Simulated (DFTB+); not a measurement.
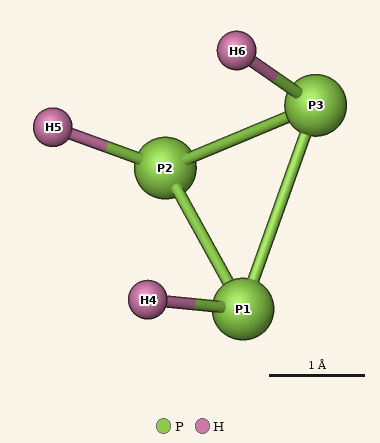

**Figure 1.** The structure (ball-and-stick view, seen at a tilt; atoms are numbered from 1 in the order of the input). Bond lengths as drawn: H–P 1.43 Å and P–P 2.28 Å.

# Frequency calculation of P$_{3}$H$_{3}$ (part 1 of 2)

P$_{3}$H$_{3}$, computed with DFTB2, R-SCC (DFTB+ 25.1).

The geometry was optimised with DFTB2.

**Log**
```
|  DFTB+ development version (commit: a23bfb2)

Reading input file 'dftb_in.hsd'
Parser version: 14

--------------------------------------------------------------------------------
Reading SK-files:
./slakos/pp.spl
./slakos/ph.spl
./slakos/hh.spl
Done.

Processed input in HSD format written to 'dftb_pin.hsd'

Starting initialization...
--------------------------------------------------------------------------------
OpenMP threads:              1
Chosen random seed:          225355729
Current stacksize:           unlimited
Mode:                        2nd derivatives calculation
Mode:                        Calculated for atoms:
           1           2           3           4           5           6
Self consistent charges:     Yes
SCC-tolerance:                 0.100000E-08
Max. scc iterations:                    100
Shell resolved Hubbard:      No
Spin polarisation:           No
Nr. of up electrons:             9.000000
Nr. of down electrons:           9.000000
Periodic boundaries:         No
Electronic solver:           Relatively robust
Mixer:                       Broyden mixer
Mixing parameter:                  0.200000
Nr. of chrg. vec. in memory:            100
Max. SCC-cycles:                        100
Electronic temperature:              0.950045E-03 H      0.258520E-01 eV
Initial charges:             Set automatically (system chrg:   0.000E+00)
Included shells:             P:  s, p, d
                             H:  s
Extra options:
                             Mulliken analysis
Force type                   original

--------------------------------------------------------------------------------

***  Geometry step: 0

 iSCC Total electronic   Diff electronic      SCC error
    1   -0.65366821E+01    0.00000000E+00    0.64225549E-01
    2   -0.65372767E+01   -0.65366821E+01    0.39202659E-01
    3   -0.65376302E+01   -0.59466123E-03    0.62366197E-04
    4   -0.65376302E+01   -0.35349359E-03    0.93761950E-05
    5   -0.65376302E+01   -0.55207927E-09    0.21854091E-05
    6   -0.65376302E+01   -0.29167779E-11    0.39533603E-07
    7   -0.65376302E+01   -0.35615955E-12    0.58667116E-09

Total Energy:                       -6.4992217584 H         -176.8528 eV
Extrapolated to 0K:                 -6.4992217584 H         -176.8528 eV
Total Mermin free energy:           -6.4992217584 H         -176.8528 eV
Force related energy:               -6.4992217584 H         -176.8528 eV

--------------------------------------------------------------------------------

***  Geometry step: 1

 iSCC Total electronic   Diff electronic      SCC error
    1   -0.65376933E+01    0.00000000E+00    0.95833393E-04
    2   -0.65376934E+01   -0.63126784E-04    0.63135365E-04
    3   -0.65376934E+01   -0.48829563E-09    0.22533331E-04
    4   -0.65376934E+01   -0.19899815E-09    0.19011902E-05
    5   -0.65376934E+01   -0.18975044E-10    0.10576122E-08
    6   -0.65376934E+01   -0.41833204E-12    0.32871628E-09

Total Energy:                       -6.4992217627 H         -176.8528 eV
Extrapolated to 0K:                 -6.4992217627 H         -176.8528 eV
Total Mermin free energy:           -6.4992217627 H         -176.8528 eV
Force related energy:               -6.4992217627 H         -176.8528 eV

--------------------------------------------------------------------------------

***  Geometry step: 2

 iSCC Total electronic   Diff electronic      SCC error
    1   -0.65376096E+01    0.00000000E+00    0.22742316E-03
    2   -0.65376096E+01    0.83793637E-04    0.10466939E-03
    3   -0.65376096E+01   -0.15481367E-08    0.22948226E-04
    4   -0.65376096E+01   -0.32123904E-09    0.18792851E-05
    5   -0.65376096E+01   -0.29714009E-10    0.89108276E-09

Total Energy:                       -6.4992217123 H         -176.8528 eV
Extrapolated to 0K:                 -6.4992217123 H         -176.8528 eV
Total Mermin free energy:           -6.4992217123 H         -176.8528 eV
Force related energy:               -6.4992217123 H         -176.8528 eV

--------------------------------------------------------------------------------

***  Geometry step: 3

 iSCC Total electronic   Diff electronic      SCC error
    1   -0.65377140E+01    0.00000000E+00    0.49067960E-03
    2   -0.65377140E+01   -0.10444264E-03    0.24816940E-03
    3   -0.65377140E+01   -0.57563270E-08    0.55014504E-04
    4   -0.65377140E+01   -0.18791031E-08    0.58132743E-05
    5   -0.65377140E+01   -0.18616131E-09    0.23309372E-08
    6   -0.65377140E+01   -0.39932502E-11    0.33389469E-09

Total Energy:                       -6.4992217290 H         -176.8528 eV
Extrapolated to 0K:                 -6.4992217290 H         -176.8528 eV
Total Mermin free energy:           -6.4992217290 H         -176.8528 eV
Force related energy:               -6.4992217290 H         -176.8528 eV

--------------------------------------------------------------------------------

***  Geometry step: 4

 iSCC Total electronic   Diff electronic      SCC error
    1   -0.65376452E+01    0.00000000E+00    0.19522525E-03
    2   -0.65376452E+01    0.68805184E-04    0.90768775E-04
    3   -0.65376452E+01   -0.11428947E-08    0.20305849E-04
    4   -0.65376452E+01   -0.24424551E-09    0.16993706E-05
    5   -0.65376452E+01   -0.23253399E-10    0.21481386E-08
    6   -0.65376452E+01   -0.33040237E-12    0.69513728E-09

Total Energy:                       -6.4992217653 H         -176.8528 eV
Extrapolated to 0K:                 -6.4992217653 H         -176.8528 eV
Total Mermin free energy:           -6.4992217653 H         -176.8528 eV
Force related energy:               -6.4992217653 H         -176.8528 eV

--------------------------------------------------------------------------------

***  Geometry step: 5

 iSCC Total electronic   Diff electronic      SCC error
    1   -0.65376784E+01    0.00000000E+00    0.11578460E-03
    2   -0.65376784E+01   -0.33165207E-04    0.76277159E-04
    3   -0.65376784E+01   -0.50312643E-09    0.12722295E-04
    4   -0.65376784E+01   -0.27380409E-09    0.23816779E-05
    5   -0.65376784E+01   -0.12876811E-10    0.17369188E-08
    6   -0.65376784E+01   -0.58975047E-12    0.52739046E-09

Total Energy:                       -6.4992217746 H         -176.8528 eV
Extrapolated to 0K:                 -6.4992217746 H         -176.8528 eV
Total Mermin free energy:           -6.4992217746 H         -176.8528 eV
Force related energy:               -6.4992217746 H         -176.8528 eV

--------------------------------------------------------------------------------

***  Geometry step: 6

 iSCC Total electronic   Diff electronic      SCC error
    1   -0.65377123E+01    0.00000000E+00    0.56818298E-04
    2   -0.65377123E+01   -0.33883568E-04    0.37640394E-04
    3   -0.65377123E+01   -0.25246827E-09    0.16508438E-04
    4   -0.65377123E+01   -0.74310336E-10    0.10524080E-05
    5   -0.65377123E+01   -0.11575629E-10    0.88062879E-09

Total Energy:                       -6.4992217565 H         -176.8528 eV
Extrapolated to 0K:                 -6.4992217565 H         -176.8528 eV
Total Mermin free energy:           -6.4992217565 H         -176.8528 eV
Force related energy:               -6.4992217565 H         -176.8528 eV

--------------------------------------------------------------------------------

***  Geometry step: 7

 iSCC Total electronic   Diff electronic      SCC error
    1   -0.65376113E+01    0.00000000E+00    0.12310554E-03
    2   -0.65376113E+01    0.10094883E-03    0.40506011E-04
    3   -0.65376113E+01   -0.10987042E-08    0.26031015E-05
    4   -0.65376113E+01   -0.15311663E-09    0.21167637E-06
    5   -0.65376113E+01   -0.46718185E-12    0.39045212E-09

Total Energy:                       -6.4992217575 H         -176.8528 eV
Extrapolated to 0K:                 -6.4992217575 H         -176.8528 eV
Total Mermin free energy:           -6.4992217575 H         -176.8528 eV
Force related energy:               -6.4992217575 H         -176.8528 eV

--------------------------------------------------------------------------------

***  Geometry step: 8

 iSCC Total electronic   Diff electronic      SCC error
    1   -0.65376248E+01    0.00000000E+00    0.17601799E-03
    2   -0.65376248E+01   -0.13460332E-04    0.10369513E-03
    3   -0.65376248E+01   -0.78517104E-09    0.13340218E-04
    4   -0.65376248E+01   -0.48136872E-09    0.31978870E-05
    5   -0.65376248E+01   -0.15101698E-10    0.28815261E-09

Total Energy:                       -6.4992217135 H         -176.8528 eV
Extrapolated to 0K:                 -6.4992217135 H         -176.8528 eV
Total Mermin free energy:           -6.4992217135 H         -176.8528 eV
Force related energy:               -6.4992217135 H         -176.8528 eV

--------------------------------------------------------------------------------

***  Geometry step: 9

 iSCC Total electronic   Diff electronic      SCC error
    1   -0.65376988E+01    0.00000000E+00    0.47462765E-03
    2   -0.65376988E+01   -0.74032315E-04    0.24785428E-03
    3   -0.65376988E+01   -0.51683164E-08    0.52367483E-04
    4   -0.65376988E+01   -0.19921824E-08    0.62788882E-05
    5   -0.65376988E+01   -0.17543123E-09    0.34689212E-08
    6   -0.65376988E+01   -0.46096460E-11    0.75950712E-09

Total Energy:                       -6.4992217182 H         -176.8528 eV
Extrapolated to 0K:                 -6.4992217182 H         -176.8528 eV
Total Mermin free energy:           -6.4992217182 H         -176.8528 eV
Force related energy:               -6.4992217182 H         -176.8528 eV

--------------------------------------------------------------------------------

***  Geometry step: 10

 iSCC Total electronic   Diff electronic      SCC error
    1   -0.65376529E+01    0.00000000E+00    0.18307056E-03
    2   -0.65376529E+01    0.45895973E-04    0.90527291E-04
    3   -0.65376529E+01   -0.90626262E-09    0.21083993E-04
    4   -0.65376529E+01   -0.25154456E-09    0.20287849E-05
    5   -0.65376529E+01   -0.26144420E-10    0.14945227E-08
    6   -0.65376529E+01   -0.46185278E-12    0.49546323E-09

Total Energy:                       -6.4992217742 H         -176.8528 eV
Extrapolated to 0K:                 -6.4992217742 H         -176.8528 eV
Total Mermin free energy:           -6.4992217742 H         -176.8528 eV
Force related energy:               -6.4992217742 H         -176.8528 eV

--------------------------------------------------------------------------------

***  Geometry step: 11

 iSCC Total electronic   Diff electronic      SCC error
    1   -0.65376707E+01    0.00000000E+00    0.10885644E-03
    2   -0.65376707E+01   -0.17747530E-04    0.69848902E-04
    3   -0.65376707E+01   -0.48474824E-09    0.14927244E-04
    4   -0.65376707E+01   -0.23333779E-09    0.21403937E-05
    5   -0.65376707E+01   -0.15137225E-10    0.12800909E-08
    6   -0.65376707E+01   -0.51425531E-12    0.40800474E-09

Total Energy:                       -6.4992217826 H         -176.8528 eV
Extrapolated to 0K:                 -6.4992217826 H         -176.8528 eV
Total Mermin free energy:           -6.4992217826 H         -176.8528 eV
Force related energy:               -6.4992217826 H         -176.8528 eV

--------------------------------------------------------------------------------

***  Geometry step: 12

 iSCC Total electronic   Diff electronic      SCC error
    1   -0.65376615E+01    0.00000000E+00    0.73915041E-04
    2   -0.65376615E+01    0.91916597E-05    0.39589957E-04
    3   -0.65376615E+01   -0.30830094E-09    0.98658444E-05
    4   -0.65376615E+01   -0.97233332E-10    0.16441060E-05
    5   -0.65376615E+01   -0.77440276E-11    0.63614713E-09

Total Energy:                       -6.4992217891 H         -176.8528 eV
Extrapolated to 0K:                 -6.4992217891 H         -176.8528 eV
Total Mermin free energy:           -6.4992217891 H         -176.8528 eV
Force related energy:               -6.4992217891 H         -176.8528 eV

--------------------------------------------------------------------------------

***  Geometry step: 13

 iSCC Total electronic   Diff electronic      SCC error
    1   -0.65376621E+01    0.00000000E+00    0.69263572E-04
    2   -0.65376621E+01   -0.63210874E-06    0.39465378E-04
    3   -0.65376621E+01   -0.30611069E-09    0.13265372E-04
    4   -0.65376621E+01   -0.84199314E-10    0.11710809E-05
    5   -0.65376621E+01   -0.89972474E-11    0.16957605E-08
    6   -0.65376621E+01   -0.14566126E-12    0.47052828E-09

Total Energy:                       -6.4992217932 H         -176.8528 eV
Extrapolated to 0K:                 -6.4992217932 H         -176.8528 eV
Total Mermin free energy:           -6.4992217932 H         -176.8528 eV
Force related energy:               -6.4992217932 H         -176.8528 eV

--------------------------------------------------------------------------------

***  Geometry step: 14

 iSCC Total electronic   Diff electronic      SCC error
    1   -0.65376346E+01    0.00000000E+00    0.19764727E-03
    2   -0.65376346E+01    0.27542115E-04    0.10410485E-03
    3   -0.65376346E+01   -0.95592245E-09    0.22588624E-04
    4   -0.65376346E+01   -0.36631675E-09    0.26956742E-05
    5   -0.65376346E+01   -0.32384762E-10    0.93998143E-09

Total Energy:                       -6.4992217125 H         -176.8528 eV
Extrapolated to 0K:                 -6.4992217125 H         -176.8528 eV
Total Mermin free energy:           -6.4992217125 H         -176.8528 eV
Force related energy:               -6.4992217125 H         -176.8528 eV

--------------------------------------------------------------------------------

***  Geometry step: 15

 iSCC Total electronic   Diff electronic      SCC error
    1   -0.65376890E+01    0.00000000E+00    0.46429087E-03
    2   -0.65376890E+01   -0.54451171E-04    0.24766000E-03
    3   -0.65376890E+01   -0.48532751E-08    0.49618762E-04
    4   -0.65376890E+01   -0.20865913E-08    0.65676673E-05
    5   -0.65376890E+01   -0.16261215E-09    0.23868969E-08
    6   -0.65376890E+01   -0.50386362E-11    0.43168491E-09

Total Energy:                       -6.4992217031 H         -176.8528 eV
Extrapolated to 0K:                 -6.4992217031 H         -176.8528 eV
Total Mermin free energy:           -6.4992217031 H         -176.8528 eV
Force related energy:               -6.4992217031 H         -176.8528 eV

--------------------------------------------------------------------------------

***  Geometry step: 16

 iSCC Total electronic   Diff electronic      SCC error
    1   -0.65377188E+01    0.00000000E+00    0.14620228E-03
    2   -0.65377188E+01   -0.29788310E-04    0.96324426E-04
    3   -0.65377188E+01   -0.61268324E-09    0.65251006E-05
    4   -0.65377188E+01   -0.42476600E-09    0.28752929E-05
    5   -0.65377188E+01   -0.53432814E-11    0.46457593E-09
```

Timing: the DFTB+ run behind this (6 atoms in its input) took 0.43 s (wall time) on one thread of Intel Xeon Platinum 8259CL (Skylake/Cascade Lake). Launch command: `dftb+ > output.log && modes > modes.log`. The host was shared with other jobs.
